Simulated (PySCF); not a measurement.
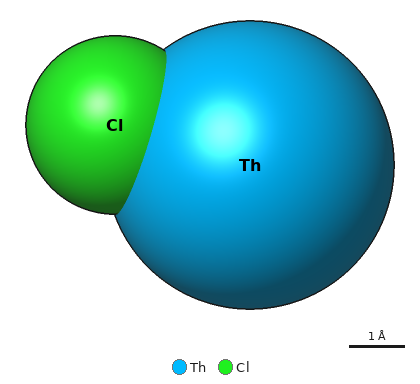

A diatomic species, drawn at its HF/ANO-RCC-VDZP (ROHF) bond length. The species is neutral and a spin doublet. Singly occupied orbitals: δ↑. Program: PySCF 2.14.0; spin-free X2C-1e, Gaussian nucleus.

Give the equilibrium distance, the harmonic wavenumber and the dissociation energy to ground-configuration atoms with HF/ANO-RCC-VDZP (ROHF); MP2/ANO-RCC-VDZP (ROHF); PBE/ANO-RCC-VDZP (UKS); PBE0/ANO-RCC-VDZP (UKS); SCS-MP2/ANO-RCC-VDZP (ROHF).

The species is ThCl.

| level | r_e (Å) | ω_e (cm⁻¹) | D_e (eV) |
| --- | --- | --- | --- |
| HF/ANO-RCC-VDZP (ROHF) | 2.585 | 327 | 4.15 |
| MP2/ANO-RCC-VDZP (ROHF) | 2.506 | 356 | 5.11 |
| PBE/ANO-RCC-VDZP (UKS) | 2.515 | 343 | 5.28 |
| PBE0/ANO-RCC-VDZP (UKS) | 2.512 | 348 | 5.17 |
| SCS-MP2/ANO-RCC-VDZP (ROHF) | 2.522 | 350 | 4.98 |

The determinant isn't a pure spin state (⟨S²⟩ up to 1.04).
